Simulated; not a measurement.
## Geometry relaxation of C2H4NOSi (charge −1)

C2H4NOSi, charge −1, computed with wB97X-V/def2-SVP, RKS.

The geometry comes from this level: PBE0-D4/def2-TZVP. Figures and captions count atoms from 1; the log counts them from 0 in places.

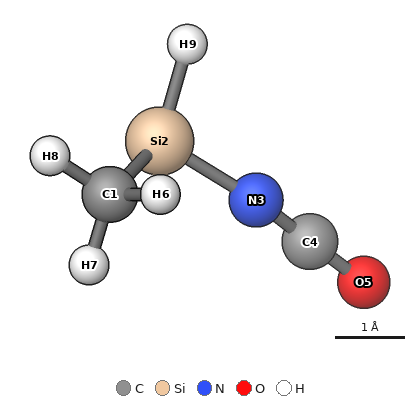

*The input geometry (ball-and-stick view, seen at a tilt; atoms are numbered from 1 in the order of the input).*

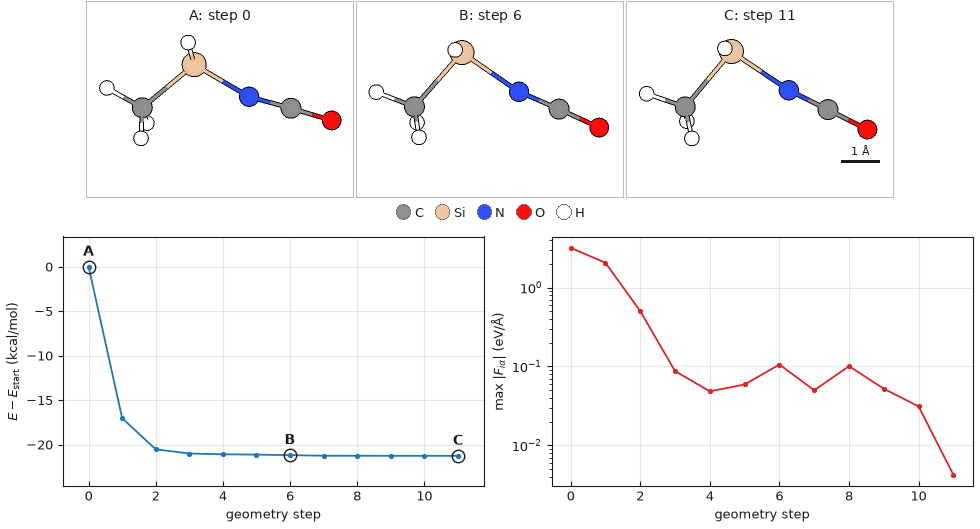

*Frames of the relaxation (ball-and-stick view, seen at a tilt) above the curves, on which the letters mark them (the first geometry is step 0 here and step 1 in the log).*

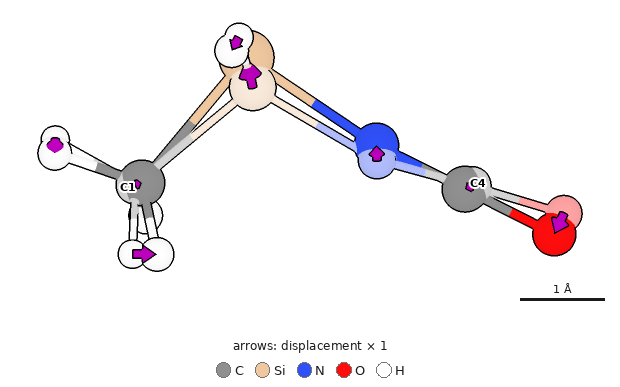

*Start (faint) and end (solid) with the displacements as pink arrows, at true length (ball-and-stick view, seen at a tilt). The two geometries are laid on each other by the best rigid fit.*

The energy falls by 21.3 kcal/mol in 11 geometry steps. Largest force component: 3.2 eV/Å at the start, 0.0042 eV/Å at the end. The largest move after the best rigid fit is that of Si2, 0.40 Å. Largest moves by element: Si 0.40 Å, H 0.29 Å, O 0.29 Å, N 0.19 Å, C 0.09 Å. Among the contacts that change: Si2–N3 1.715 → 1.869 Å, C1–Si2 1.865 → 1.959 Å, Si2–H9 1.490 → 1.549 Å, C4–O5 1.166 → 1.199 Å. Among the angles that change: C1–Si2–H9 111.9° → 95.4°, C1–Si2–N3 109.4° → 96.1°, N3–Si2–H9 107.3° → 94.7°. (Atoms are counted from 1 in the order of the input.)

The input and output of the run follow.

Input
```yaml
crystal:
  periodic: [false, false, false]
  atoms:
    - symbol: C
      position_ang: [-0.230800, 0.936500, 1.233300]
    - symbol: Si
      position_ang: [-0.019100, 0.717300, -0.606900]
    - symbol: "N"
      position_ang: [0.147000, -0.951200, -0.966600]
    - symbol: C
      position_ang: [-0.027700, -2.022300, -1.465700]
    - symbol: O
      position_ang: [-0.174100, -3.081100, -1.930900]
    - symbol: H
      position_ang: [0.625000, 0.510600, 1.765400]
    - symbol: H
      position_ang: [-1.138100, 0.442600, 1.585600]
    - symbol: H
      position_ang: [-0.298200, 1.998600, 1.479400]
    - symbol: H
      position_ang: [1.204500, 1.402700, -1.110500]
basis:
  gaussian: {orbitals: def2-SVP}
total_charge: -1
hamiltonian: {xc: {name: wB97X-V}}
relax: {}
```

Launched with:
```bash
dft run input.yaml --threads 1 --pin off --max-ram 3480MiB --events-out events.jsonl --progress --plain --runs-dir runs
```

Output
```
The last accepted step is kept in runs//last_step.txt (removed where the run ends without a failure and the disk answers)
Functional definition: wB97X-V
  name "wB97X-V"
  parameter omega = 0.3/bohr
  parameter cx = 0.167
  parameter cx1 = 0.603
  parameter cx2 = 1.194
  parameter css0 = 0.556
  parameter css1 = -0.257
  parameter cos0 = 1.219
  parameter cos1 = -1.850
  parameter b = 6.0
  parameter c = 0.01
  exchange = spin_sum(e_x_unif_sr(omega)*poly(b97_u_x, 1 - cx, cx1, cx2)) + cx*exact_x_sr(omega) + exact_x_lr(omega)
  correlation = spin_sum(e_c_pw_same_spin*poly(b97_u_same, css0, css1))
      + integral(e_c_pw_opposite_spin*poly(b97_u_opposite, cos0, cos1)) + vv10(b, c)
1015 factors; integrals over basis functions are off by at most 4.4e-4 eV
323 factors; integrals over basis functions are off by at most 1.1e-6 eV
mean field evaluation 1: about -13541.4398 eV, gradient 3.5e1 eV
mean field evaluation 2: about -13542.0837 eV, gradient 3.4e1 eV
mean field evaluation 4: about -13544.2297 eV, gradient 2.7e0 eV
mean field evaluation 8: about -13544.2675 eV, gradient 7.1e-2 eV
mean field evaluation 16: about -13544.2675 eV, gradient 5.2e-5 eV
mean field -13544.26754713 eV, -497.7426517229 hartree, gradient 1.4e-5 eV, S^2 0.000000; 0 other end points of the search recorded, 0 dependent functions left out
the calculation of the forces begins
reference -13544.26754561 eV, -497.7426516668 hartree; 23, 23 occupied and 71, 71 virtual orbitals, 1015 factors
relax step   1: F+E_penalty+E_count = -13544.26754713 eV  Δ(F+E_penalty+E_count) = +0.000e0 eV  max|allowed force component| = 3.189e0 eV/Å  Δτ_max = 0.0000 Å  (30 SCF iters, accepted)
these checks for a lower state are left out or cut short: starts, cluster_reference, orbital_swaps, neighbouring_geometries, increment
1015 factors; integrals over basis functions are off by at most 5.1e-4 eV
323 factors; integrals over basis functions are off by at most 1.2e-6 eV
mean field -13545.00593207 eV, -497.7697868690 hartree, gradient 9.0e-6 eV, S^2 0.000000; 0 other end points of the search recorded, 0 dependent functions left out
[... from here on the field's lines of each further geometry are left out, up to the last ...]
relax step   2: F+E_penalty+E_count = -13545.00593207 eV  Δ(F+E_penalty+E_count) = -7.384e-1 eV  max|allowed force component| = 2.064e0 eV/Å  Δτ_max = 0.1946 Å  (35 SCF iters, accepted)
relax step   3: F+E_penalty+E_count = -13545.15741660 eV  Δ(F+E_penalty+E_count) = -1.515e-1 eV  max|allowed force component| = 5.027e-1 eV/Å  Δτ_max = 0.1464 Å  (33 SCF iters, accepted)
relax step   4: F+E_penalty+E_count = -13545.17786766 eV  Δ(F+E_penalty+E_count) = -2.045e-2 eV  max|allowed force component| = 8.744e-2 eV/Å  Δτ_max = 0.0436 Å  (33 SCF iters, accepted)
relax step   5: F+E_penalty+E_count = -13545.18156598 eV  Δ(F+E_penalty+E_count) = -3.698e-3 eV  max|allowed force component| = 4.842e-2 eV/Å  Δτ_max = 0.0400 Å  (32 SCF iters, accepted)
relax step   6: F+E_penalty+E_count = -13545.18324376 eV  Δ(F+E_penalty+E_count) = -1.678e-3 eV  max|allowed force component| = 5.913e-2 eV/Å  Δτ_max = 0.0240 Å  (32 SCF iters, accepted)
relax step   7: F+E_penalty+E_count = -13545.18581784 eV  Δ(F+E_penalty+E_count) = -2.574e-3 eV  max|allowed force component| = 1.059e-1 eV/Å  Δτ_max = 0.0836 Å  (31 SCF iters, accepted)
relax step   8: F+E_penalty+E_count = -13545.18851264 eV  Δ(F+E_penalty+E_count) = -2.695e-3 eV  max|allowed force component| = 4.998e-2 eV/Å  Δτ_max = 0.0475 Å  (32 SCF iters, accepted)
relax step   9: F+E_penalty+E_count = -13545.18886629 eV  Δ(F+E_penalty+E_count) = -3.536e-4 eV  max|allowed force component| = 1.009e-1 eV/Å  Δτ_max = 0.0399 Å  (32 SCF iters, accepted)
relax step  10: F+E_penalty+E_count = -13545.18902390 eV  Δ(F+E_penalty+E_count) = -1.576e-4 eV  max|allowed force component| = 5.228e-2 eV/Å  Δτ_max = 0.0091 Å  (34 SCF iters, accepted)
relax step  11: F+E_penalty+E_count = -13545.18911135 eV  Δ(F+E_penalty+E_count) = -8.745e-5 eV  max|allowed force component| = 3.120e-2 eV/Å  Δτ_max = 0.0125 Å  (32 SCF iters, accepted)
the calculation of the forces begins
reference -13545.18912030 eV, -497.7765189120 hartree; 23, 23 occupied and 71, 71 virtual orbitals, 1015 factors
relax step  12: F+E_penalty+E_count = -13545.18912183 eV  Δ(F+E_penalty+E_count) = -1.048e-5 eV  max|allowed force component| = 4.246e-3 eV/Å  Δτ_max = 0.0022 Å  (27 SCF iters, accepted)
1015 factors; integrals over basis functions are off by at most 5.2e-4 eV
323 factors; integrals over basis functions are off by at most 1.5e-6 eV
mean field evaluation 96: about -13545.1891 eV, gradient 1.7e-5 eV
mean field -13545.18912183 eV, -497.7765189683 hartree, gradient 1.7e-5 eV, S^2 0.000000; 1 other end points of the search recorded, 0 dependent functions left out
the calculation of the forces begins
reference -13545.18912030 eV, -497.7765189120 hartree; 23, 23 occupied and 71, 71 virtual orbitals, 1015 factors
Total energy: -13545.18912030 eV, -497.7765189120 hartree
Atom 0 at    -0.221313     0.894073     1.164343 Å, force    -0.000085    -0.000395    -0.000822 eV/Å
Atom 1 at    -0.250838     0.983164    -0.792658 Å, force     0.000286    -0.000089     0.001089 eV/Å
Atom 2 at     0.033350    -0.841471    -1.078637 Å, force    -0.000287     0.002417     0.000627 eV/Å
Atom 3 at    -0.003019    -1.986544    -1.385129 Å, force     0.000287    -0.004246    -0.000866 eV/Å
Atom 4 at    -0.023789    -3.146153    -1.687555 Å, force     0.000013     0.002260     0.000497 eV/Å
Atom 5 at     0.612522     0.292170     1.571220 Å, force    -0.000334    -0.000419    -0.000097 eV/Å
Atom 6 at    -1.165390     0.470050     1.556360 Å, force     0.000034     0.000151     0.000367 eV/Å
Atom 7 at    -0.134833     1.918093     1.578931 Å, force     0.000017     0.000171    -0.000442 eV/Å
Atom 8 at     1.241809     1.370319    -0.943774 Å, force     0.000068     0.000150    -0.000353 eV/Å
Dipole moment:     0.060819    -0.296349     0.330699 e Å
```

Trajectory as extended XYZ (Å, eV, eV/Å), 12 frames, from step=1 to step=12
```
9
Properties=species:S:1:pos:R:3:forces:R:3 step=1 energy=-13544.26755
C    -0.2308    0.9365    1.2333    1.1677  -0.5232   0.7131
Si   -0.0191    0.7173   -0.6069   -3.1375   3.1891  -2.1305
N     0.1470   -0.9512   -0.9666    0.6865  -2.8444  -0.3044
C    -0.0277   -2.0223   -1.4657    0.6662   2.9607   1.5483
O    -0.1741   -3.0811   -1.9309   -0.4439  -2.6843  -1.2438
H     0.6250    0.5106    1.7654    0.2578  -0.1147   0.8149
H    -1.1381    0.4426    1.5856   -0.3427  -0.1575   0.0520
H    -0.2982    1.9986    1.4794   -0.0422   0.3805   0.0179
H     1.2045    1.4027   -1.1105    1.1882  -0.2061   0.5325
9
Properties=species:S:1:pos:R:3:forces:R:3 step=2 energy=-13545.00593
C    -0.1952    0.9217    1.2150    0.1993  -0.2162   0.2653
Si   -0.1704    0.7932   -0.7030   -0.8042   2.0638  -0.6850
N     0.1231   -0.9260   -0.9822    0.3779  -1.9218  -0.2483
C    -0.0149   -2.0125   -1.4519    0.0889   0.5644   0.2925
O    -0.1439   -3.1048   -1.9108    0.0031  -0.3025  -0.1039
H     0.6467    0.4966    1.7894    0.1246  -0.0579   0.0446
H    -1.1202    0.4432    1.5754   -0.1088  -0.0614   0.1145
H    -0.2790    1.9895    1.4739    0.0138   0.1609   0.0513
H     1.2423    1.3528   -1.0229    0.1054  -0.2292   0.2691
9
Properties=species:S:1:pos:R:3:forces:R:3 step=3 energy=-13545.15742
C    -0.2041    0.9159    1.1865   -0.1932   0.1051   0.2147
Si   -0.2647    0.8828   -0.7701    0.5027   0.3958   0.1108
N     0.1100   -0.9122   -0.9829   -0.0201  -0.4849  -0.1279
C     0.0071   -2.0107   -1.4255   -0.1014   0.0471  -0.0433
O    -0.0921   -3.1203   -1.8647    0.0911   0.0093   0.0748
H     0.6454    0.4051    1.6928   -0.1281   0.0767  -0.2261
H    -1.1448    0.4831    1.5872    0.1055   0.0007   0.0391
H    -0.2026    1.9815    1.5093    0.0447  -0.1453  -0.0133
H     1.2344    1.3285   -0.9496   -0.3011  -0.0044  -0.0287
9
Properties=species:S:1:pos:R:3:forces:R:3 step=4 energy=-13545.17787
C    -0.2194    0.9251    1.1895    0.0075   0.0139   0.0786
Si   -0.2460    0.9019   -0.7708    0.0767   0.0302   0.0090
N     0.1062   -0.9282   -0.9882   -0.0001   0.0316  -0.0084
C     0.0069   -2.0279   -1.4273   -0.0665   0.0505  -0.0308
O    -0.0837   -3.1408   -1.8602    0.0588  -0.0178   0.0501
H     0.6312    0.3867    1.6559   -0.0715   0.0480  -0.0729
H    -1.1550    0.4969    1.6025    0.0581   0.0004  -0.0311
H    -0.1829    1.9807    1.5351    0.0214  -0.0874  -0.0364
H     1.2313    1.3593   -0.9534   -0.0844  -0.0693   0.0419
9
Properties=species:S:1:pos:R:3:forces:R:3 step=5 energy=-13545.18157
C    -0.2236    0.9226    1.1821    0.0138   0.0058   0.0408
Si   -0.2523    0.9150   -0.7756    0.0085  -0.0270   0.0110
N     0.1004   -0.9156   -0.9884   -0.0292   0.0282  -0.0358
C     0.0089   -2.0195   -1.4177   -0.0484   0.0357  -0.0181
O    -0.0704   -3.1381   -1.8381    0.0469  -0.0242   0.0368
H     0.6231    0.3634    1.6244   -0.0196   0.0145  -0.0204
H    -1.1588    0.5004    1.5976    0.0082  -0.0013  -0.0071
H    -0.1615    1.9703    1.5411    0.0004  -0.0289  -0.0116
H     1.2228    1.3550   -0.9424    0.0195  -0.0029   0.0044
9
Properties=species:S:1:pos:R:3:forces:R:3 step=6 energy=-13545.18324
C    -0.2256    0.9196    1.1777    0.0179  -0.0059   0.0034
Si   -0.2536    0.9255   -0.7797   -0.0117  -0.0166   0.0157
N     0.0925   -0.9038   -0.9947   -0.0412  -0.0010  -0.0591
C     0.0068   -2.0129   -1.4114   -0.0188   0.0115   0.0024
O    -0.0619   -3.1384   -1.8156    0.0302  -0.0009   0.0276
H     0.6200    0.3497    1.6050    0.0057  -0.0036   0.0114
H    -1.1601    0.4966    1.5920   -0.0145  -0.0022   0.0031
H    -0.1530    1.9614    1.5476   -0.0063   0.0061   0.0023
H     1.2235    1.3561   -0.9378    0.0386   0.0127  -0.0067
9
Properties=species:S:1:pos:R:3:forces:R:3 step=7 energy=-13545.18582
C    -0.2209    0.9126    1.1744    0.0153  -0.0353  -0.0181
Si   -0.2376    0.9536   -0.7828   -0.0303   0.0863  -0.0378
N     0.0389   -0.8731   -1.0510   -0.0252   0.0089   0.0004
C    -0.0179   -2.0014   -1.4135    0.0952   0.0771   0.1047
O    -0.0436   -3.1478   -1.7564   -0.0476  -0.1059  -0.0654
H     0.6460    0.3738    1.5973   -0.0001  -0.0417   0.0384
H    -1.1415    0.4482    1.5752   -0.0066  -0.0073   0.0051
H    -0.1922    1.9503    1.5601   -0.0016   0.0231  -0.0033
H     1.2573    1.3375   -0.9203    0.0008  -0.0053  -0.0240
9
Properties=species:S:1:pos:R:3:forces:R:3 step=8 energy=-13545.18851
C    -0.2193    0.9056    1.1702   -0.0154  -0.0178  -0.0137
Si   -0.2461    0.9687   -0.7870    0.0146  -0.0041  -0.0094
N     0.0359   -0.8612   -1.0552   -0.0094   0.0500   0.0049
C    -0.0080   -1.9959   -1.3975    0.0181  -0.0141   0.0073
O    -0.0332   -3.1466   -1.7312   -0.0078  -0.0104  -0.0025
H     0.6274    0.3311    1.5883    0.0099  -0.0152   0.0091
H    -1.1543    0.4623    1.5620   -0.0055  -0.0009   0.0110
H    -0.1618    1.9362    1.5717    0.0030   0.0149   0.0020
H     1.2479    1.3535   -0.9381   -0.0074  -0.0025  -0.0087
9
Properties=species:S:1:pos:R:3:forces:R:3 step=9 energy=-13545.18887
C    -0.2210    0.8955    1.1649    0.0085   0.0123   0.0046
Si   -0.2485    0.9858   -0.7920    0.0074  -0.0194   0.0018
N     0.0262   -0.8414   -1.0720   -0.0068  -0.1009  -0.0410
C    -0.0052   -1.9856   -1.3853    0.0047  -0.0021   0.0028
O    -0.0211   -3.1450   -1.6932   -0.0016   0.0985   0.0260
H     0.6163    0.2993    1.5733   -0.0016   0.0034  -0.0031
H    -1.1623    0.4640    1.5556   -0.0011   0.0037  -0.0089
H    -0.1435    1.9201    1.5799    0.0030  -0.0024   0.0053
H     1.2476    1.3610   -0.9480   -0.0125   0.0069   0.0123
9
Properties=species:S:1:pos:R:3:forces:R:3 step=10 energy=-13545.18902
C    -0.2208    0.8983    1.1660    0.0014  -0.0087   0.0068
Si   -0.2514    0.9811   -0.7911    0.0080  -0.0085  -0.0016
N     0.0295   -0.8462   -1.0695   -0.0013  -0.0225  -0.0109
C    -0.0025   -1.9887   -1.3872   -0.0069  -0.0200  -0.0069
O    -0.0205   -3.1461   -1.7001    0.0041   0.0523   0.0172
H     0.6133    0.2969    1.5737   -0.0081   0.0074  -0.0021
H    -1.1649    0.4727    1.5565    0.0040   0.0030   0.0043
H    -0.1364    1.9226    1.5809    0.0003  -0.0069  -0.0082
H     1.2423    1.3631   -0.9462   -0.0015   0.0039   0.0014
9
Properties=species:S:1:pos:R:3:forces:R:3 step=11 energy=-13545.18911
C    -0.2211    0.8945    1.1643   -0.0047  -0.0028   0.0014
Si   -0.2501    0.9830   -0.7928   -0.0016  -0.0047   0.0020
N     0.0347   -0.8423   -1.0771   -0.0008  -0.0128  -0.0056
C    -0.0033   -1.9871   -1.3850    0.0010   0.0312   0.0077
O    -0.0256   -3.1462   -1.6887    0.0001  -0.0121  -0.0025
H     0.6133    0.2935    1.5713    0.0002   0.0015   0.0003
H    -1.1647    0.4687    1.5558    0.0031   0.0018  -0.0021
H    -0.1368    1.9185    1.5795    0.0018  -0.0007  -0.0016
H     1.2422    1.3712   -0.9441    0.0009  -0.0015   0.0003
9
Properties=species:S:1:pos:R:3:forces:R:3 step=12 energy=-13545.18912
C    -0.2213    0.8941    1.1643   -0.0001  -0.0004  -0.0008
Si   -0.2508    0.9832   -0.7927    0.0003  -0.0001   0.0011
N     0.0333   -0.8415   -1.0786   -0.0003   0.0024   0.0006
C    -0.0030   -1.9865   -1.3851    0.0003  -0.0042  -0.0009
O    -0.0238   -3.1462   -1.6876    0.0000   0.0023   0.0005
H     0.6125    0.2922    1.5712   -0.0003  -0.0004  -0.0001
H    -1.1654    0.4701    1.5564    0.0000   0.0002   0.0004
H    -0.1348    1.9181    1.5789    0.0000   0.0002  -0.0004
H     1.2418    1.3703   -0.9438    0.0001   0.0001  -0.0004
```

Results in brief

```json
{"quantity": "outcome", "value": "converged"}
{"quantity": "total energy", "value": "−497.776519 hartree"}
{"quantity": "basis functions", "value": "94"}
{"quantity": "largest force", "value": "0.004 eV/Å"}
{"quantity": "SCF solution under orbital rotations", "value": "stable"}
{"quantity": "hardware", "value": "1 thread of Arm Neoverse V1, 24 GiB of memory available, shared host"}
{"quantity": "wall time", "value": "2.8 min"}
{"quantity": "peak memory", "value": "0.27 GiB"}
```
